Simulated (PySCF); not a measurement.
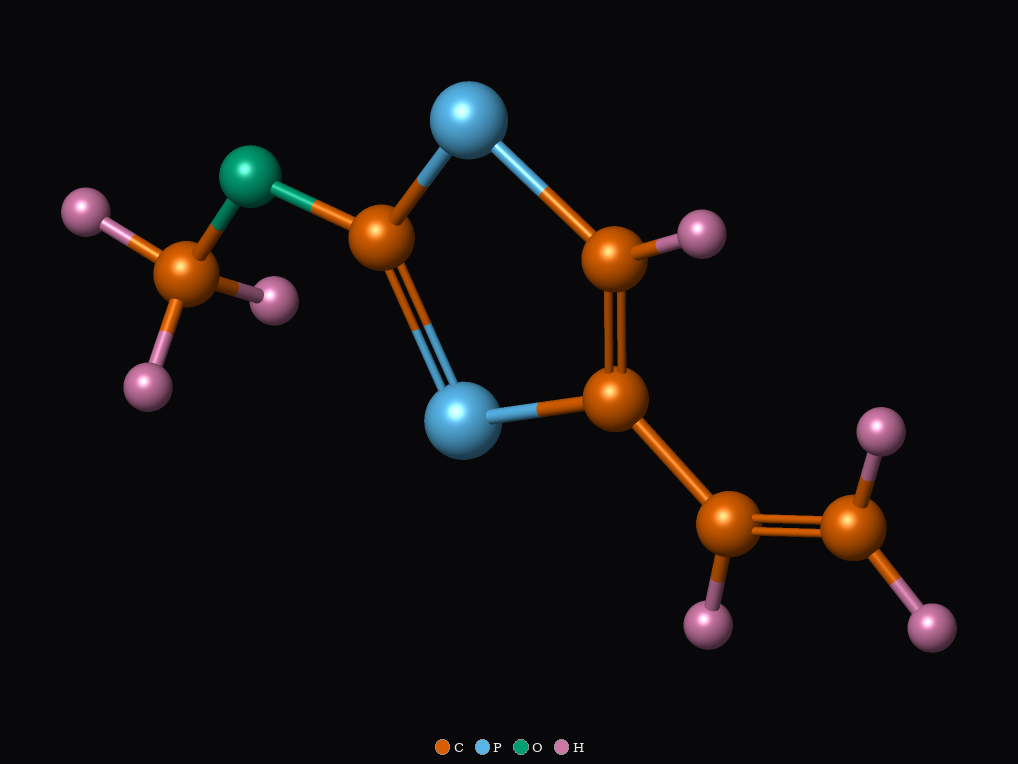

Simulated data, not a measurement (program: PySCF).

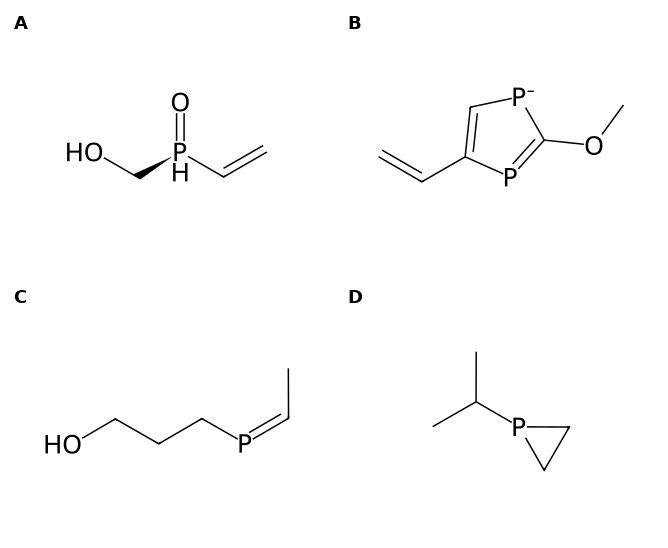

> The first picture shows one of the molecules drawn in the second. Which?

B, `C=Cc1c[p-]c(OC)p1`.

Run times: 4 timed runs behind this (inputs of 13 to 18 atoms) took 58 s to 2.7 min of wall time each, on one thread (processor not recorded).
